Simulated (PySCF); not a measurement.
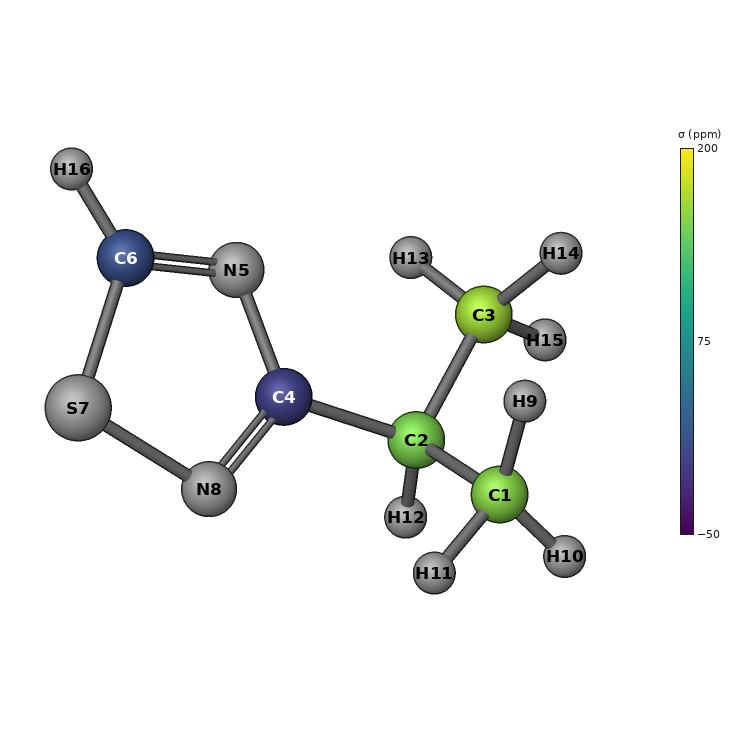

Atoms are coloured by their isotropic NMR shieldings (C only, the others grey). Geometry: a frame of a GFN2-xTB molecular-dynamics simulation, not a minimum. Level of theory: GIAO PBE0/pcSseg-1 NMR shielding, non-relativistic, gas phase (PySCF 2.14.0).

**Which C atom is the most shielded (lowest chemical shift)?**

C3 (164.2 ppm).

**Which C atom is the least shielded (highest chemical shift)?**

C4 (−0.4 ppm).

**How wide is the range of C shifts?**

164.6 ppm.

Give the isotropic NMR shieldings of the C atoms atom by atom.

| atom | σ (ppm) |
| --- | --- |
| C1 | 155.2 |
| C2 | 150.2 |
| C3 | 164.2 |
| C4 | −0.4 |
| C6 | 12.4 |

Cost: the PBE0/pcSseg-1 NMR shielding run behind this (16 atoms in its input) took 68 s (wall time) on one thread (processor not recorded).
